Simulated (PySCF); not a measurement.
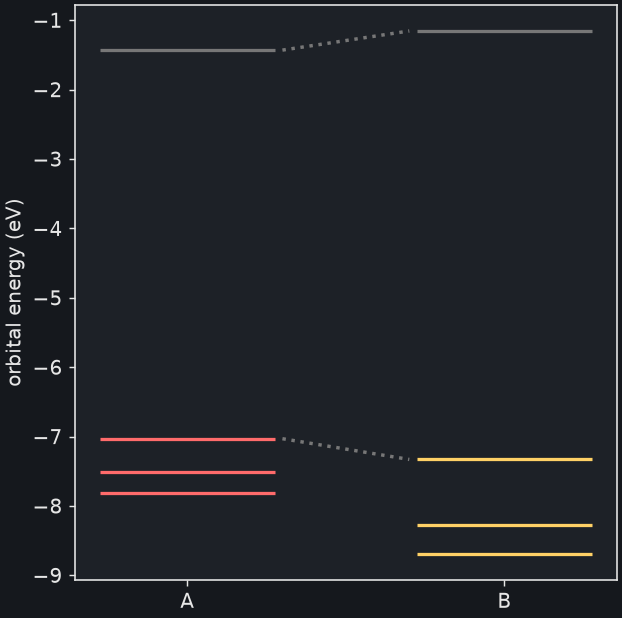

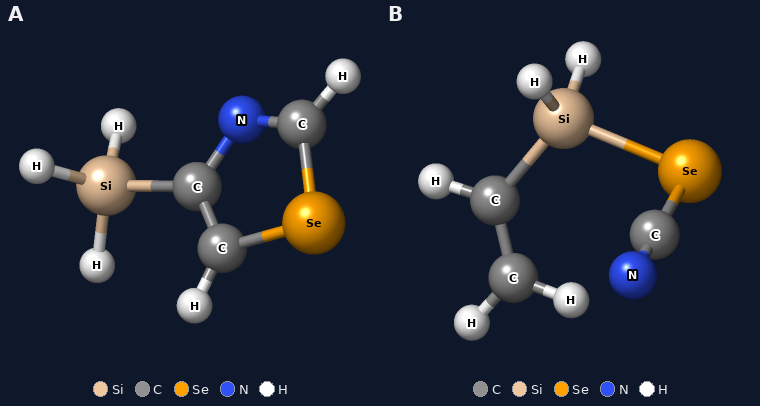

Related molecules: A is C₃H₅NSeSi, SMILES [SiH3]c1c[se]cn1; B is C₃H₅NSeSi, SMILES C=C[SiH2][Se]C#N. Frontier orbital energies, B3LYP/def2-SVPD with PySCF, at a GFN2-xTB geometry (no frequency check); drawn are at most three filled levels and, in grey, the LUMO with any level within 0.03 eV of it; dotted lines join the HOMOs and the LUMOs.

Q: What does the change do to the frontier levels?

A: From A to B the HOMO falls by 0.30 eV and the LUMO rises by 0.28 eV, so the separation goes from 5.60 to 6.18 eV.

Caveats, for all or some of the runs: one conformer of a flexible molecule; spin-orbit coupling is left out, and with Se it can shift these levels and split any degenerate set; the tight-binding geometry is rougher than a DFT one and adds to the error.

Timing: of two timed runs behind this (TDDFT B3LYP/def2-SVPD; inputs of 11 atoms), the shorter took 64 s of wall time and the longer 69 s, on one thread of Intel Xeon at 2.5 GHz. The hosts were shared with other jobs, which can slow a run.
